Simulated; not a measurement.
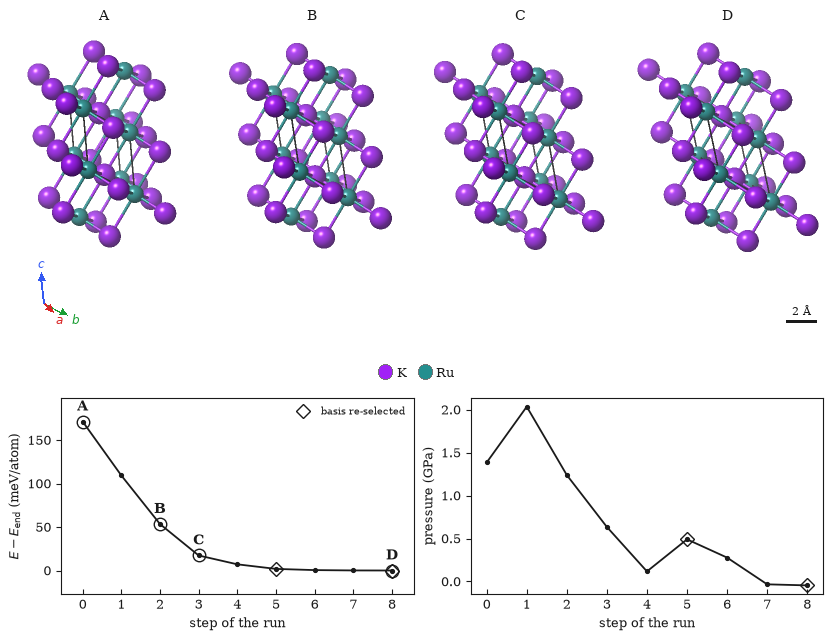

Frames of a relaxation of crystalline KRu (a generated structure, set up in I4/mmm) (coarse preliminary run), marked on the history of the run. The picture is a ball-and-stick view of the cell of the calculation, seen slightly off an axis.

Method: DFT PBE, scalar-relativistic, plane waves, PAW.

The input:
```yaml
crystal:
  lattice:
    - [-2.33687527, 2.33687527, 2.55100617]
    - [2.33687527, -2.33687527, 2.55100617]
    - [2.33687527, 2.33687527, -2.55100617]
  atoms:
    - { symbol: K, position: [0.5, 0.5, 0.0] }
    - { symbol: Ru, position: [0.0, 0.0, 0.0] }
basis:
  ecutwfc: 420
kpoints:
  mp_grid: { grid: [6, 6, 6] }
hamiltonian:
  xc: pbe
scf:
  occupations: { method: gaussian, width: 0.1 }
  lower_state_search: "off"
output:
  forces: true
  stress: true
  eigenvalues: true
relax:
  adjacent_minimum: "off"
  f_tol: 0.04
  max_steps: 70
  cell: { stress_tol: 0.4 }
```

Command:
```bash
dft run input.yaml --threads 1 --pin off --max-ram 2048MiB --backend cpu --events-out ev --progress --plain --runs-dir out
```

Q: What happens along the run?

A: The energy falls by 171 meV per atom in 6 accepted moves (8 points after the start). All forces vanish by symmetry, so only the cell relaxes. The pressure goes from 1.38 to −0.05 GPa. At 2 points the geometry stayed and the basis and grid were re-selected for the new cell (energy shift of 5.3 meV per atom at most each time). No atom moves by more than 0.005 Å relative to the cell. The volume changes by +3.5 %, with a = b = c 4.175 → 4.335 Å (+3.8 %), α 111.9° → 119.9°, β 111.9° → 119.9°, γ 104.7° → 90.1°. Some distances before and after: K1–Ru2 2.551 → 3.062 Å, K1–Ru2 (another image) 3.305 → 3.069 Å. The space group, which depends on the tolerance, stays I4/mmm (No. 139). The run took 15 s on 1 thread of Arm Neoverse V2, with other jobs on the host, peak memory 0.39 GiB. Energy changes below include the shifts from bases selected anew. From step 0 to 2: volume −1.9 %, energy −118 meV per atom. From step 2 to 3: volume +1.2 %, energy −36.1 meV per atom. From step 3 to 8: volume +4.2 %, energy −17.3 meV per atom.

```csv
step,"E − E(0), meV/atom","pressure, GPa","volume, Å³/atom",note
0,0.00,1.38,27.862,
1,-61.99,2.03,26.624,
2,-117.86,1.24,27.344,
3,-153.97,0.63,27.678,
4,-164.14,0.12,27.942,
5,-169.41,0.49,27.942,"same geometry, new basis"
6,-170.78,0.28,28.286,
7,-171.17,-0.03,28.842,
8,-171.24,-0.05,28.842,"same geometry, new basis"
```
